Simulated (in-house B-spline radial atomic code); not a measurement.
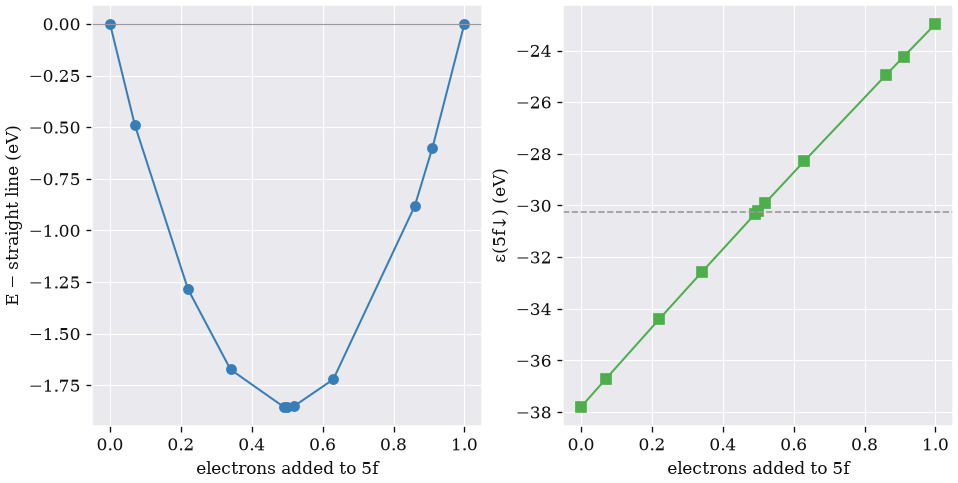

Method: scalar-relativistic (spin-free one-electron X2C) PBE0, spin-polarised, spherical fractional occupations, Fermi nucleus, basis-set limit; computed with an in-house B-spline radial code. The occupation of the 5f shell is varied from No³⁺ ([Rn] 5f13 (high spin)) to No²⁺ ([Rn] 5f14), with spherical fractional occupations. The plot shows the total energy less the straight line between the end points, and the eigenvalue of 5f↓ (the dashed line is minus the energy to take the whole electron out).

Q: Describe the curve.

A: The curve is convex (below the straight line), with the largest deviation among the points computed, −1.85 eV, at 0.5. The end points differ by 30.3 eV, the energy to take the electron out. The eigenvalue, which is the slope of the energy (Janak's theorem), moves from −37.8 eV at 0 to −23.0 eV at 1; for a straight line it would stay constant, and a parabola would sag by an eighth of this change, scaled to a whole electron, 1.85 eV. Convexity is the mark of the delocalisation error, which puts fractional charges too low; for p, d and f shells the spherical spreading of the fraction adds to it. Exact exchange at spherical fractional occupations leaves self-interaction in partly filled shells, which adds to the curvature.

Timing: 11 timed runs behind this needed 0.34 to 0.41 s of wall time each (median 0.36 s), on one thread (processor not recorded).
